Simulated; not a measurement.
# Ba on Al(111): change of the work function

Aim: the work function of Al(111) at several coverages of Ba (fcc site), and the dipole that each adsorbate carries.

Main program and level: unnamed code; plane-wave DFT, PBE, built-in PAW.

### 1. The starting structure

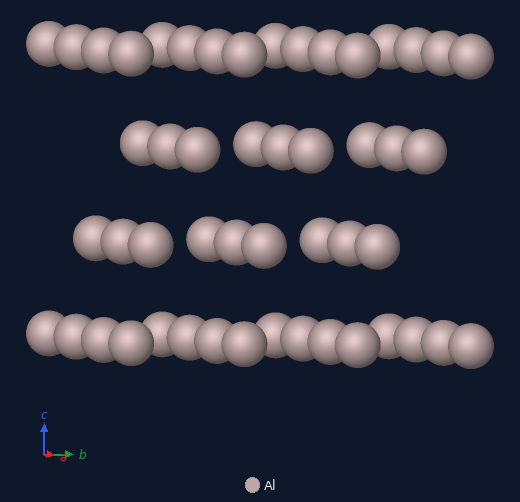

The starting structure, seen from the side, with the c axis up (aluminium light grey). 3×3×1 cells are drawn. Some periodic images of atoms are drawn too.

The cell holds 4 atoms: 4 Al. Cell: a = 2.864 Å, b = 2.864 Å, c = 25.015 Å, α = 90.0°, β = 90.0°, γ = 60.0°. Vacuum lies along c.

### 2. The clean slab

The bare slab comes first, as the zero from which every change is counted. The two lowest layers are held at bulk places and the upper ones relax. The dipole correction removes the false field that a one-sided slab makes across the periodic vacuum, so each face gets a flat vacuum level of its own.

The input, input.yaml:

```yaml
crystal:
  lattice:
    - [2.8637824638, 0.0, 0.0]
    - [1.4318912319, 2.4801083646, 0.0]
    - [0.0, 0.0, 25.0148057707]
  atoms:
    - { symbol: Al, position: [0.0, 0.0, 0.3597869231] }
    - { symbol: Al, position: [0.3333333333, 0.3333333333, 0.4532623077] }
    - { symbol: Al, position: [0.6666666667, 0.6666666667, 0.5467376923] }
    - { symbol: Al, position: [0.0, 0.0, 0.6402130769] }
kpoints:
  mp_grid: { grid: [12, 12, 1] }
hamiltonian:
  xc: pbe
scf:
  occupations: { method: fermi_dirac, width: 0.1 }
  convergence: { dr2_threshold: 1.0e-08 }
efield:
  axis: 3
  dipole_correction: true
  ramp_position: 0.97
  ramp_width: 0.06
relax:
  f_tol: 0.02
  max_steps: 60
  constraints: [{ sites: [0, 1] }]
output:
  write_potential: true
  write_density: true
  volumetric_format: npy
```

Run with:

```bash
$ dft run input.yaml --threads 2 --pin off --max-ram 4096MiB --backend cpu --events-out ev --progress --plain --runs-dir out
```

Numbers of over 12 decimals in the logs are rounded to 6 here.

What it wrote:

```text
Engine: dft, aarch64-unknown-linux-gnu
Pseudopotentials: kind: paw
Pseudopotential: Al, paw, valence charge 3, recommended cutoff 420 eV (normal), Al.paw
Functional definition: PBE
  parameter kappa = 0.804
  parameter beta = 0.066725
  exchange = pbe_x(kappa = kappa, mu = beta*pi^2/3)
  correlation = pbe_c(beta = beta)
Crystal: 4 atoms, lattice volume = 177.667 Å³
Basis set: ecut = 420 eV, 3467 PW (Γ), exchange–correlation on 40×40×360 points (8 copies of the dense FFT grid, shifted against one another)
Bands: 10, of which v1, the nominal top of the filled ones, is band 6 counted from 1 (5 counted from 0)
Symmetry: 6 space group operations
k-points: 19 of 144 (time reversal used)
Non-local potential: Al, projectors of the file, l = 0: 2, l = 1: 2, l = 2: 1
PAW form: soft (Blöchl's): semilocal exchange-correlation on the pseudo side does not see the compensation charge
PAW one-centre angular grid: Al, 110 points (default); XC on 64 Gauss nodes
Initial density: superposition of atomic densities (neutral atoms: chi_scale 0, normalization atom), corrected by the library's trained network
Initial wavefunctions: pseudopotential atomic-orbital guess
Functional: x = pbe(κ = 0.804, μ = 0.219515), c = pbe(β = 0.066725)
SCF iter   1: F=—  HF=-2149.281065 eV  |F-HF|=—  |Δ(HF+E_count)|=         —  Δρ=1.37e-3  dr2=4.13e-2  ethr=1.77e-3  p=-0.000 e·Å  D=-1.79e-14 V/Å  ΔV_dip=0.00 eV  dr2_dipole=1.23e-6  V_vac-E_F(+/−)=3.96/3.96 eV  ⟨swp⟩=8.2  Hψ=1709  notcnv=0
efield: sawtooth ramp at fractional position 0.9700 (set: `efield.ramp_position`, or a place that a band, a saddle search or an elastic batch's reference lends), width 0.0600; the density the first Hamiltonian is built on has a dipole p = -0.000 e·Å; the dipole correction subtracts the counter field D = -1.79e-14 V/Å, which shifts the + side's vacuum level by +0.00 eV against the − side's; the planar-averaged density in the ramp window peaks in size at 6.8e-6 e/Å³
preconditioner: auto → LDOS  [metal: Δε(μ)=0.035 eV  Ē_g=6.481 eV  σ=0.100 eV  W_gap=0.09  n_scr=12 (ndim 8)  ℏωp=9.7 eV  f_vac=0.517  D(μ)=1.93/eV (n_scr^D=10)  β→1.0]
SCF iter   2: F=—  HF=-2149.278663 eV  |F-HF|=—  |Δ(HF+E_count)|=   2.40e-3  Δρ=4.15e-4  dr2=5.50e-4  ethr=3.44e-4  p=-0.000 e·Å  D=-2.16e-5 V/Å  ΔV_dip=0.00 eV  dr2_dipole=9.75e-7  V_vac-E_F(+/−)=4.05/4.05 eV  ⟨swp⟩=1.4  Hψ=364  notcnv=0
SCF iter   3: F=—  HF=-2149.278781 eV  |F-HF|=—  |Δ(HF+E_count)|=   1.18e-4  Δρ=1.46e-4  dr2=1.74e-4  ethr=4.59e-6  p=-0.000 e·Å  D=-1.14e-5 V/Å  ΔV_dip=0.00 eV  dr2_dipole=2.68e-9  V_vac-E_F(+/−)=4.05/4.05 eV  ⟨swp⟩=2.3  Hψ=349  notcnv=0
SCF iter   4: F=—  HF=-2149.278775 eV  |F-HF|=—  |Δ(HF+E_count)|=   6.25e-6  Δρ=2.72e-5  dr2=6.01e-6  ethr=1.45e-6  p=-0.000 e·Å  D=-4.98e-6 V/Å  ΔV_dip=0.00 eV  dr2_dipole=2.20e-9  V_vac-E_F(+/−)=4.05/4.05 eV  ⟨swp⟩=2.6  Hψ=311  notcnv=0
SCF iter   5: F=—  HF=-2149.278723 eV  |F-HF|=—  |Δ(HF+E_count)|=   5.25e-5  Δρ=8.22e-6  dr2=2.22e-7  ethr=5.01e-8  p=-0.000 e·Å  D=-2.02e-6 V/Å  ΔV_dip=0.00 eV  dr2_dipole=6.48e-11  V_vac-E_F(+/−)=4.05/4.05 eV  ⟨swp⟩=2.3  Hψ=315  notcnv=0
SCF iter   6: F=—  HF=-2149.278723 eV  |F-HF|=—  |Δ(HF+E_count)|=   3.20e-7  Δρ=1.90e-6  dr2=2.67e-8  ethr=1.85e-9  p=-0.000 e·Å  D=-6.66e-7 V/Å  ΔV_dip=0.00 eV  dr2_dipole=4.13e-15  V_vac-E_F(+/−)=4.05/4.05 eV  ⟨swp⟩=2.4  Hψ=314  notcnv=0
SCF iter   7: F=-2149.278723 eV  HF=-2149.278723 eV  |F-HF|=4.15e-9  |Δ(HF+E_count)|=   1.70e-8  Δρ=3.92e-7  dr2=9.37e-10  ethr=8.33e-11  p=-0.000 e·Å  D=-7.30e-8 V/Å  ΔV_dip=0.00 eV  dr2_dipole=1.46e-13  V_vac-E_F(+/−)=4.05/4.05 eV  ⟨swp⟩=9.1  Hψ=1233  notcnv=0
SCF 1 converged in 7 iterations: F = -2149.278723 eV  dr2 = 9.37e-10
  greatest PAW one-centre occupation: 0.462 electrons in one spin orbital (limit 2), on the Al atom at site 0 (counted from 0), in its partial waves of l = 0
relax step   1: F+E_penalty+E_count = -2149.27872285 eV  Δ(F+E_penalty+E_count) = +0.000e0 eV  max|allowed force component| = 1.320e-1 eV/Å  Δτ_max = 0.0000 Å  (7 SCF iters, accepted)
Initial density: handed on by an earlier stage of this run
Initial wavefunctions: those handed on with the density
iter 1 solved again at ethr=3.27e-4 eV; its pass at ethr=3.10e-3 eV (dr2=3.92e-2 eV) is discarded
SCF iter   1: F=—  HF=-2149.285072 eV  |F-HF|=—  |Δ(HF+E_count)|=         —  Δρ=1.34e-3  dr2=3.83e-2  ethr=3.27e-4  p=-0.000 e·Å  D=-7.52e-8 V/Å  ΔV_dip=0.00 eV  dr2_dipole=4.72e-3  V_vac-E_F(+/−)=4.05/4.05 eV  ⟨swp⟩=1.2  Hψ=1170  notcnv=0
efield: sawtooth ramp at fractional position 0.9700 (set: `efield.ramp_position`, or a place that a band, a saddle search or an elastic batch's reference lends), width 0.0600; the density the first Hamiltonian is built on has a dipole p = -0.000 e·Å; the dipole correction subtracts the counter field D = -7.52e-8 V/Å, which shifts the + side's vacuum level by +0.00 eV against the − side's; the planar-averaged density in the ramp window peaks in size at 1.7e-7 e/Å³
preconditioner: auto → LDOS  [metal: Δε(μ)=0.063 eV  Ē_g=6.503 eV  σ=0.100 eV  W_gap=0.15  n_scr=12 (ndim 8)  ℏωp=9.7 eV  f_vac=0.521  D(μ)=1.95/eV (n_scr^D=10)  β→1.0]
SCF iter   2: F=—  HF=-2149.281980 eV  |F-HF|=—  |Δ(HF+E_count)|=   3.09e-3  Δρ=4.25e-4  dr2=1.25e-3  ethr=3.19e-4  p=0.000 e·Å  D=1.82e-7 V/Å  ΔV_dip=-0.00 eV  dr2_dipole=2.59e-4  V_vac-E_F(+/−)=4.03/4.03 eV  ⟨swp⟩=2.1  Hψ=258  notcnv=0
SCF iter   3: F=—  HF=-2149.281849 eV  |F-HF|=—  |Δ(HF+E_count)|=   1.31e-4  Δρ=1.92e-4  dr2=2.96e-4  ethr=1.04e-5  p=0.000 e·Å  D=6.48e-5 V/Å  ΔV_dip=-0.00 eV  dr2_dipole=1.61e-6  V_vac-E_F(+/−)=4.02/4.02 eV  ⟨swp⟩=2.4  Hψ=337  notcnv=0
SCF iter   4: F=—  HF=-2149.281822 eV  |F-HF|=—  |Δ(HF+E_count)|=   2.67e-5  Δρ=2.12e-5  dr2=3.32e-6  ethr=2.46e-6  p=0.000 e·Å  D=8.41e-5 V/Å  ΔV_dip=-0.00 eV  dr2_dipole=8.88e-8  V_vac-E_F(+/−)=4.02/4.02 eV  ⟨swp⟩=2.3  Hψ=272  notcnv=0
SCF iter   5: F=—  HF=-2149.281817 eV  |F-HF|=—  |Δ(HF+E_count)|=   5.30e-6  Δρ=7.09e-6  dr2=1.97e-7  ethr=2.77e-8  p=0.000 e·Å  D=7.28e-5 V/Å  ΔV_dip=-0.00 eV  dr2_dipole=1.99e-8  V_vac-E_F(+/−)=4.02/4.02 eV  ⟨swp⟩=2.4  Hψ=343  notcnv=0
SCF iter   6: F=—  HF=-2149.281817 eV  |F-HF|=—  |Δ(HF+E_count)|=   1.41e-7  Δρ=1.36e-6  dr2=1.11e-8  ethr=1.64e-9  p=0.000 e·Å  D=6.54e-5 V/Å  ΔV_dip=-0.00 eV  dr2_dipole=2.37e-11  V_vac-E_F(+/−)=4.02/4.02 eV  ⟨swp⟩=2.5  Hψ=297  notcnv=0
SCF iter   7: F=-2149.281817 eV  HF=-2149.281817 eV  |F-HF|=2.26e-9  |Δ(HF+E_count)|=   5.33e-9  Δρ=3.42e-7  dr2=9.00e-10  ethr=8.33e-11  p=0.000 e·Å  D=6.31e-5 V/Å  ΔV_dip=-0.00 eV  dr2_dipole=5.33e-14  V_vac-E_F(+/−)=4.02/4.02 eV  ⟨swp⟩=9.1  Hψ=1236  notcnv=0
SCF 2 converged in 7 iterations: F = -2149.281817 eV  dr2 = 9.00e-10
  greatest PAW one-centre occupation: 0.463 electrons in one spin orbital (limit 2), on the Al atom at site 3 (counted from 0), in its partial waves of l = 0
relax step   2: F+E_penalty+E_count = -2149.28181683 eV  Δ(F+E_penalty+E_count) = -3.094e-3 eV  max|allowed force component| = 5.697e-2 eV/Å  Δτ_max = 0.0619 Å  (7 SCF iters, accepted)
SCF iter   1: F=—  HF=-2149.282212 eV  |F-HF|=—  |Δ(HF+E_count)|=         —  Δρ=2.15e-4  dr2=1.06e-3  ethr=4.10e-5  p=0.000 e·Å  D=6.31e-5 V/Å  ΔV_dip=-0.00 eV  dr2_dipole=1.83e-4  V_vac-E_F(+/−)=4.02/4.02 eV  ⟨swp⟩=2.3  Hψ=665  notcnv=0
efield: sawtooth ramp at fractional position 0.9700 (set: `efield.ramp_position`, or a place that a band, a saddle search or an elastic batch's reference lends), width 0.0600; the density the first Hamiltonian is built on has a dipole p = 0.000 e·Å; the dipole correction subtracts the counter field D = 6.31e-5 V/Å, which shifts the + side's vacuum level by -0.00 eV against the − side's; the planar-averaged density in the ramp window peaks in size at 5.2e-8 e/Å³
preconditioner: auto → LDOS  [metal: Δε(μ)=0.068 eV  Ē_g=6.492 eV  σ=0.100 eV  W_gap=0.16  n_scr=12 (ndim 8)  ℏωp=9.7 eV  f_vac=0.520  D(μ)=1.91/eV (n_scr^D=10)  β→1.0]
SCF iter   2: F=—  HF=-2149.282106 eV  |F-HF|=—  |Δ(HF+E_count)|=   1.05e-4  Δρ=1.28e-4  dr2=8.40e-5  ethr=8.82e-6  p=0.000 e·Å  D=7.97e-5 V/Å  ΔV_dip=-0.00 eV  dr2_dipole=8.18e-7  V_vac-E_F(+/−)=4.02/4.02 eV  ⟨swp⟩=1.6  Hψ=363  notcnv=0
SCF iter   3: F=—  HF=-2149.282096 eV  |F-HF|=—  |Δ(HF+E_count)|=   1.06e-5  Δρ=2.29e-5  dr2=9.96e-6  ethr=7.00e-7  p=-0.000 e·Å  D=-1.38e-5 V/Å  ΔV_dip=0.00 eV  dr2_dipole=1.95e-6  V_vac-E_F(+/−)=4.02/4.02 eV  ⟨swp⟩=2.7  Hψ=381  notcnv=0
SCF iter   4: F=—  HF=-2149.282096 eV  |F-HF|=—  |Δ(HF+E_count)|=   1.92e-7  Δρ=5.61e-6  dr2=6.74e-7  ethr=8.30e-8  p=-0.000 e·Å  D=-3.55e-5 V/Å  ΔV_dip=0.00 eV  dr2_dipole=1.17e-7  V_vac-E_F(+/−)=4.02/4.02 eV  ⟨swp⟩=1.4  Hψ=224  notcnv=0
SCF iter   5: F=-2149.282096 eV  HF=-2149.282096 eV  |F-HF|=7.79e-9  |Δ(HF+E_count)|=   4.76e-8  Δρ=9.72e-7  dr2=3.57e-9  ethr=8.33e-11  p=-0.000 e·Å  D=-4.17e-5 V/Å  ΔV_dip=0.00 eV  dr2_dipole=4.91e-10  V_vac-E_F(+/−)=4.02/4.02 eV  ⟨swp⟩=8.5  Hψ=1456  notcnv=0
SCF 3 converged in 5 iterations: F = -2149.282096 eV  dr2 = 3.57e-9
  greatest PAW one-centre occupation: 0.463 electrons in one spin orbital (limit 2), on the Al atom at site 0 (counted from 0), in its partial waves of l = 0
relax step   3: F+E_penalty+E_count = -2149.28209604 eV  Δ(F+E_penalty+E_count) = -2.792e-4 eV  max|allowed force component| = 2.389e-3 eV/Å  Δτ_max = 0.0093 Å  (5 SCF iters, accepted)
NSCF: frozen V_eff on 19 k-points
the band table was solved once a step of the walk had ended and its energy, with any forces and stress, was formed, with the checks that follow a solve (2035 applications of the Hamiltonian). They found nothing against the state; the energy, forces and stress were not computed again (output.eigenvalues in the input reference)
WARN: The input density's exchange-correlation potential varies sharply where the density is thin. Do not read a vacuum level from v_tot or v_xc, or from such a field of the output density. On a cell that repeats whose density bears no net charge and no dipole along the vacuum's axis use v_es (v_loc + v_h of the components); under efield.dipole_correction with no amplitude use v_es + v_field, which holds any external [...]
SCF converged after 5 iterations
Free energy (F): -2149.282096 eV
Harris-Foulkes:  -2149.282096 eV  (|F-HF|=7.79e-9)
Internal energy: -2149.219587 eV  (E = F + TS)
E sigma→0 (E₀):  -2149.250841 eV
Entropy (-TS):   -0.062509 eV (-15.627 meV/atom)
Fermi energy:    0.479266 eV
Dipole field:    D = -0.000073 V/Å  (p = -0.000072 e·Å, saw-weighted, corrected)
Work function:   Φ+ = 4.0205 eV   Φ− = 4.0187 eV
Levels:          The Fermi level and band energies are counted from a zero that moves with the ramp; work functions are not
--- Per-component energies (eV) ---
  E_band       = -44.413710
  E_kinetic    = 87.546440
  E_local      = -3014.590194  (includes V_loc(G=0)·N_el)
  E_nonlocal   = 41.703702
  E_hartree    = 1484.218628
  E_xc         = -156.809171
  E_vxc        = -112.957825  (∫ρ·V_xc dr)
  E_paw        = -1869.225999  (= ΣΔE_a)
  E_vpaw       = -14.554873  (= ΣTr[D̂ρ^β])
  E_aug_tail   = -0.000009  (compensation charges beyond the density's cutoff)
  E_efield     = 0.000000  (sawtooth field / dipole correction)
  E_vefield    = -0.000024  (∫n·V_field dr)
  E_ewald      = 1277.937017
  E_smearing   = -0.062509  (= −TS)
  E_closure    = -0.000000  (closes the sum)
  Σ components = -2149.282096   (vs F -2149.282096, Δ=0.00e0)
--- Forces (eV/Å), atoms counted from 1 ---
  atom   1  Al    -0.00000000     0.00000000     0.01001900
  atom   2  Al    -0.00000000     0.00000000    -0.01099822
  atom   3  Al     0.00000000    -0.00000000    -0.00139935
  atom   4  Al    -0.00000000    -0.00000000     0.00238930
  max |Σ_I F_I| component: 1.07e-5 eV/Å
--- Band table (eV; the first three rows and the last of 19) ---
  k-point 0: bands = ["-10.3221", "-9.2285", "-7.6200", "-5.3461", "-2.8883", "0.0394", "2.5925", "4.0136", "4.4355", "5.4494"]
  k-point 1: bands = ["-10.1555", "-9.0628", "-7.4556", "-5.1818", "-2.7320", "0.1950", "2.7478", "4.1769", "4.6017", "5.6108"]
  k-point 2: bands = ["-9.6568", "-8.5668", "-6.9634", "-4.6912", "-2.2635", "0.6555", "3.1920", "4.6420", "5.0801", "5.6506"]
  k-point 18: bands = ["-2.6054", "-2.5276", "-2.5272", "-1.6010", "-1.5972", "-1.4746", "-0.1635", "-0.1632", "0.8321", "2.3628"]
--- Relaxed structure (3 steps of the walk, 3 accepted, 0 SCFs on fresh bases) ---
  F+E_penalty+E_count = -2149.28209604 eV   max|allowed force component| = 2.389e-3 eV/Å
  atoms:
    - { symbol: Al, position: [0.0, 0.0, 0.3597869231] }
    - { symbol: Al, position: [0.333333, 0.333333, 0.453262] }
    - { symbol: Al, position: [0.666667, 0.666667, 0.544636] }
    - { symbol: Al, position: [0, 0, 0.637923] }
```

Wall time 9.4 s (2 threads of Arm Neoverse N1, shared host); peak memory 0.35 GiB.

The steps of the relaxation:

```
step  energy less that of the first step (eV)  largest force component (eV/Å)
   1                                   0.0000                          0.1320
   2                                  -0.0031                          0.0570
   3                                  -0.0034                          0.0024
```

The run keeps the 6 symmetry operations that it works with, so distortions that break them were not tested.

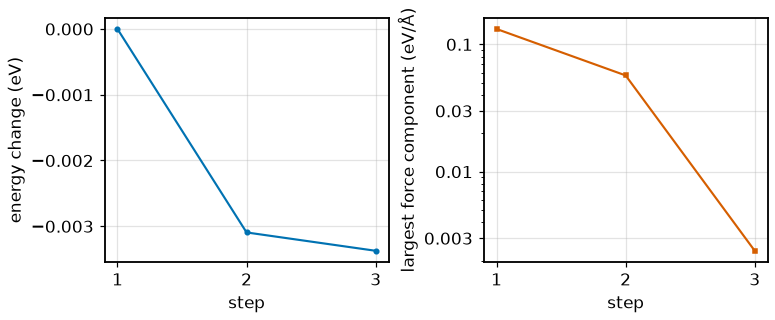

Energy and largest force along the relaxation.

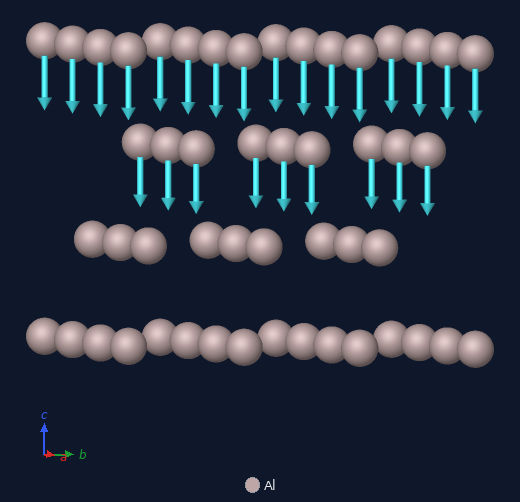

Displacements in the relaxation, exaggerated; the longest in the cell stands for 0.06 Å. 3×3×1 cells are drawn. Some periodic images of atoms are drawn too.

The atoms that moved most (Å):

```csv
atom,dx,dy,dz,length
Al4,0.000,0.000,-0.057,0.057
Al3,0.000,0.000,-0.053,0.053
```

Numbers from this step:

* energy at zero smearing: -2149.2508 eV
* work function, upper face: 4.021 eV
* dipole along the normal: -7.20e-5 e·Å

Running mean over 2.338 Å of the planar mean; the ramp of the sawtooth is left out. Electron's electrostatic potential energy less the Fermi level against z:

| z (Å) | electron's electrostatic potential energy less the Fermi level (eV) |
| --- | --- |
| 4 | 4.02 |
| 5 | 4.01 |
| 6 | 3.92 |
| 7 | 2.91 |
| 8 | -1.37 |
| 9 | -4.40 |
| 10 | -4.58 |
| 11 | -4.61 |
| 12 | -4.78 |
| 13 | -4.77 |
| 14 | -4.62 |
| 15 | -4.59 |
| 16 | -4.37 |
| 17 | -1.17 |
| 18 | 3.02 |
| 19 | 3.93 |
| 20 | 4.01 |
| 21 | 4.02 |

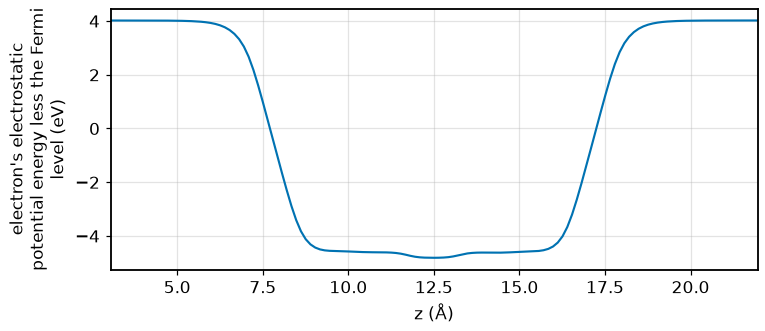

Electron's electrostatic potential energy less the Fermi level, plotted against z.

The relaxation took 3 steps and lowered the energy by 0.0034 eV; the largest force on the free atoms ends at 0.0024 eV/Å.

The work function of the upper face is 4.02 eV.

(Part 1 of 4 ends here.)

[Logs are printed without paths, hosts, clocks, repeated set-up lines and the standing remarks that a program may print on its own settings, such as how far it seeks lower states.]

[Hosts, paths, dates, database ids (printed as entryN), source tags and the programs' standing remarks are cut or masked in the printed files.]

[Maps of the electrostatic potential energy from the program leave out the sawtooth potential of an applied field or a dipole correction, so their vacuum need not be flat; planar profiles and work functions include it.]
